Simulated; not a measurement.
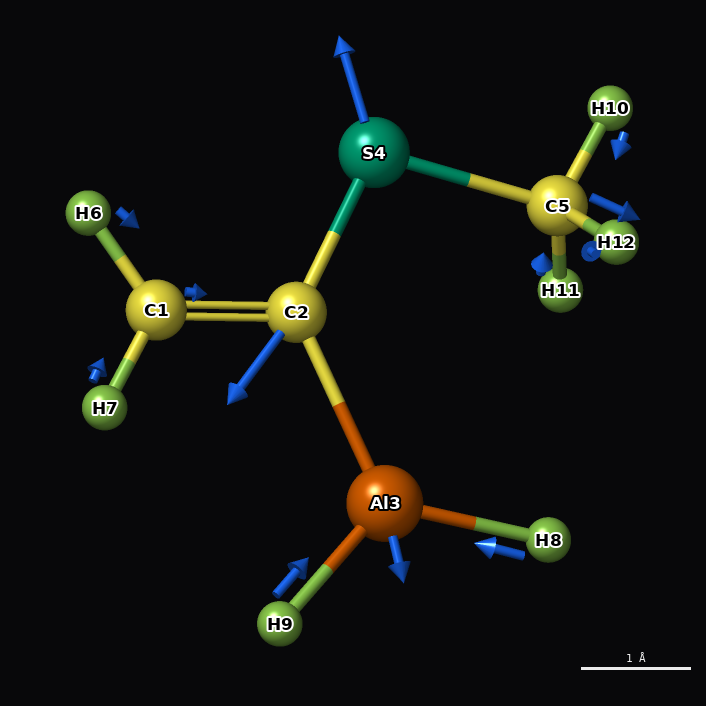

Arrows show the forces on the atoms, 3 Å of arrow for 1 eV/Å; forces under a tenth of the largest aren't drawn. Level of theory: ωB97M-V/def2-TZVPP.

> Which bond do the forces act along most?

C2–S4, now 1.745 Å: the forces push its atoms apart, so a first step downhill lengthens it.

List the force components in the frame of the picture (x right, y up, z towards the viewer), in eV/Å.

```csv
atom,Fx,Fy,Fz
C1,0.07,−0.01,−0.02
C2,−0.16,−0.22,0.11
Al3,0.03,−0.14,0.03
S4,−0.08,0.27,−0.05
C5,0.15,−0.07,−0.03
H6,0.07,−0.06,−0.01
H7,0.03,0.07,−0.03
H8,−0.15,0.04,0.04
H9,0.10,0.12,−0.06
H10,−0.03,−0.08,0.03
H11,0.01,0.06,0.06
H12,−0.04,0.02,−0.08
```

Timing: a run of the wB97M-V/def2-TZVPP single point behind this (12 atoms in its input) took 14 s (wall time) on 4 threads of Arm Neoverse V1. The host was shared, so the time is rough. The program was a development build.
